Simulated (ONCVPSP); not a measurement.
Ba: pseudopotential generation

Barium (Ba, Z = 56), core [Kr] 4d10, reference valence 5s2 5p6 6s1.5 (an ion of charge +0.5), valence charge 10. Level asked for: ONCV potential, PBEsol, scalar-relativistic, made with ONCVPSP 4.0.1.

Input file:
```
# ATOM AND REFERENCE CONFIGURATION
# atsym  z   nc   nv     iexc    psfile
  Ba 56.00    9    3  -116133      upf
#
#   n    l    f
    1    0    2.00
    2    0    2.00
    2    1    6.00
    3    0    2.00
    3    1    6.00
    3    2   10.00
    4    0    2.00
    4    1    6.00
    4    2   10.00
    5    0    2.00
    5    1    6.00
    6    0    1.50
#
# PSEUDOPOTENTIAL AND OPTIMIZATION
# lmax
    3
#
#   l,   rc,      ep,       ncon, nbas, qcut
    0    2.95    0.00    4    8    4.70
    1    2.30    0.00    5    9    6.80
    2    3.00    0.24    4    8    3.20
    3    2.75    0.30    5    9    3.70
#
# LOCAL POTENTIAL
# lloc, lpopt,  rc(5),   dvloc0
    4    5    2.10    1.00
#
# VANDERBILT-KLEINMAN-BYLANDER PROJECTORs
# l, nproj, debl
    0    2    1.50
    1    2    2.10
    2    2    3.90
    3    3    2.90
#
# MODEL CORE CHARGE
# icmod, fcfact, rcfact
    1    0.35    0.00
#
# LOG DERIVATIVE ANALYSIS
# epsh1, epsh2, depsh
   -3.00    5.00    0.02
#
# OUTPUT GRID
# rlmax, drl
    6.00    0.01
#
# TEST CONFIGURATIONS
# ncnf
    4
# nvcnf
#   n    l    f
    3
    5    0    2.00
    5    1    6.00
    6    0    2.00
#
    3
    5    0    2.00
    5    1    6.00
    6    0    1.00
#
    3
    5    0    2.00
    5    1    6.00
    6    0    0.00
#
    4
    5    0    2.00
    5    1    6.00
    6    0    1.00
    6    1    1.00
#
```

Launched with:
```bash
oncvpsp.x < Ba.dat > Ba.out
```

The program's output (extracts):
```
ONCVPSP  (Optimized Norm-Conservinng Vanderbilt PSeudopotential)
scalar-relativistic version 4.0.1

#   n    l    f        energy (Ha)
    1    0    2.00    -1.3687481E+03
    2    0    2.00    -2.1644037E+02
    2    1    6.00    -1.9412147E+02
    3    0    2.00    -4.5758854E+01
    3    1    6.00    -3.8604778E+01
    3    2   10.00    -2.8208530E+01
    4    0    2.00    -9.0520045E+00
    4    1    6.00    -6.7438674E+00
    4    2   10.00    -3.3934110E+00
    5    0    2.00    -1.3381804E+00
    5    1    6.00    -7.8770241E-01
    6    0    1.50    -1.9715252E-01

Reference configufation results
  iterations    26
  all-electron total energy (Ha)   -8.13228294D+03

Begin loop to  construct optimized pseudo wave functions
and semi-local pseudopoentials for all angular momenta

Calculating optimized projector #   1

 for l=   0

    Fraction of norm inside rc  0.979318
    Optimizing pswf for qcut=   4.70 a_B^-1,  ecut=  11.03 Ha
    Residual kinetic energy error=  6.62D-08 Ha

    Energy error per electron        Cutoff
         Ha          eV             Ha
         0.01000     0.27211        3.25
         0.00100     0.02721        6.14
         0.00010     0.00272        7.69
         0.00001     0.00027        8.81

Calculating optimized projector #   2

 for l=   0

    Fraction of norm inside rc  0.121815
    Optimizing pswf for qcut=   4.70 a_B^-1,  ecut=  11.03 Ha
    Residual kinetic energy error=  2.55D-07 Ha

    Energy error per electron        Cutoff
         Ha          eV             Ha
         0.01000     0.27211        1.76
         0.00100     0.02721        5.84
         0.00010     0.00272        7.78
         0.00001     0.00027        9.08

   Wellstate for l =  1  n =  7
     eigenvalue =   1.3123
     asymptotic potential =   1.8123
     half-point radius =  4.3696

Calculating optimized projector #   1

 for l=   1

    Fraction of norm inside rc  0.751553
    Optimizing pswf for qcut=   6.80 a_B^-1,  ecut=  23.13 Ha
    Residual kinetic energy error=  3.49D-07 Ha

    Energy error per electron        Cutoff
         Ha          eV             Ha
         0.01000     0.27211       10.32
         0.00100     0.02721       14.36
         0.00010     0.00272       17.54
         0.00001     0.00027       19.86

Calculating optimized projector #   2

 for l=   1

    Fraction of norm inside rc  0.118645
    Optimizing pswf for qcut=   6.80 a_B^-1,  ecut=  23.13 Ha
    Residual kinetic energy error=  4.55D-07 Ha

    Energy error per electron        Cutoff
         Ha          eV             Ha
         0.01000     0.27211       10.63
         0.00100     0.02721       14.92
         0.00010     0.00272       18.03
         0.00001     0.00027       20.40

WARNING wellstate: moderately localized bound state found for n= 5 l=  2
WARNING scattering state with energy  0.05000000
WARNING will be used for the first projector

   Wellstate for l =  2  n =  6
     eigenvalue =   0.0500
     asymptotic potential =   0.5500
     half-point radius = 12.3740

   Wellstate for l =  2  n =  9
     eigenvalue =   3.9500
     asymptotic potential =   4.4500
     half-point radius =  5.0840

Calculating optimized projector #   1

 for l=   2

    Fraction of norm inside rc  0.150839
    Optimizing pswf for qcut=   3.20 a_B^-1,  ecut=   5.11 Ha
    Residual kinetic energy error=  2.18D-04 Ha

    Energy error per electron        Cutoff
         Ha          eV             Ha
         0.01000     0.27211        2.95
         0.00100     0.02721        4.28
         0.00010     0.00272        6.01
         0.00001     0.00027       22.16

Calculating optimized projector #   2

 for l=   2

    Fraction of norm inside rc  0.148437
    Optimizing pswf for qcut=   3.20 a_B^-1,  ecut=   5.11 Ha
    Residual kinetic energy error=  4.41D-01 Ha

    Energy error per electron        Cutoff
         Ha          eV             Ha
         0.01000     0.27211        7.63
         0.00100     0.02721       20.52
         0.00010     0.00272       32.74
         0.00001     0.00027       37.38

WARNING wellstate: localized bound state found for n= 4 l= 3
WARNING this state with energy -0.03751351
WARNING will be used for the first projector

   Wellstate for l =  3  n =  7
     eigenvalue =   2.8625
     asymptotic potential =   3.3625
     half-point radius =  4.3120

   Wellstate for l =  3  n =  9
     eigenvalue =   5.7625
     asymptotic potential =   6.2625
     half-point radius =  4.5490

Calculating optimized projector #   1

 for l=   3

    Fraction of norm inside rc  0.774433
    Optimizing pswf for qcut=   3.69 a_B^-1,  ecut=   6.82 Ha
    Residual kinetic energy error=  3.08D-01 Ha
 ERROR pspot:  first pseudo wave function has node,          program will stop
 ERROR pspot: try changing psp parameters for this l
```

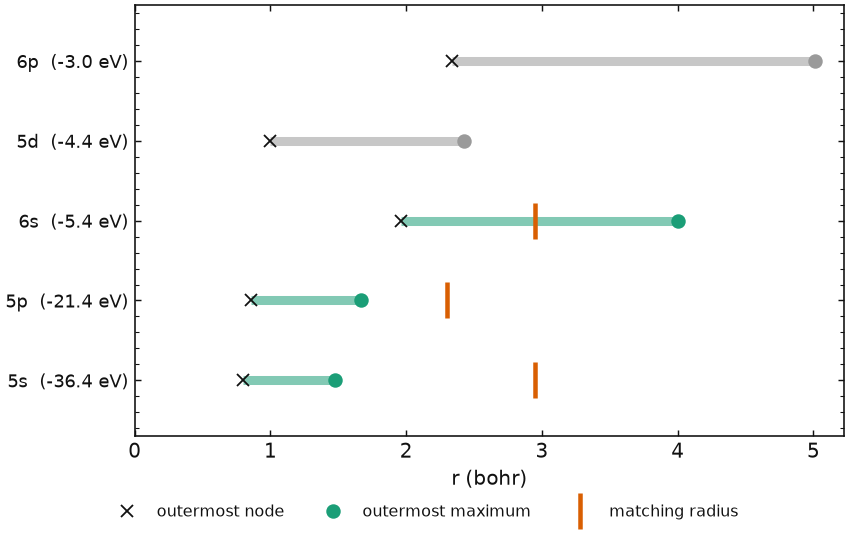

Fig. 1: Outer shells of the all-electron reference atom: each bar runs from the outermost node (or the nucleus) to the outermost maximum of u(r); the tick is the radius chosen for the pseudo-wave. Shells without a tick have no pseudo-wave of their own. Levels, nodes and maxima are from ld1.x, scalar-relativistic.

- Radii against the shells: 5s: 2.95 bohr, outside the maximum; 5p: 2.30 bohr, outside the maximum; 6s: 2.95 bohr, between node and maximum.

What the run reported:

| quantity | value |
| --- | --- |
| outcome | ended with an error |
| hardware | 1 CPU thread, shared host |
| wall time | 2.8 s |

What went wrong:

The generator stopped with the message “ERROR pspot: first pseudo wave function has node, program will stop”. In words: the optimised pseudo-wave of the first projector has a node, so the radial equation cannot be inverted for a potential. It was at work on the f channel when it stopped.
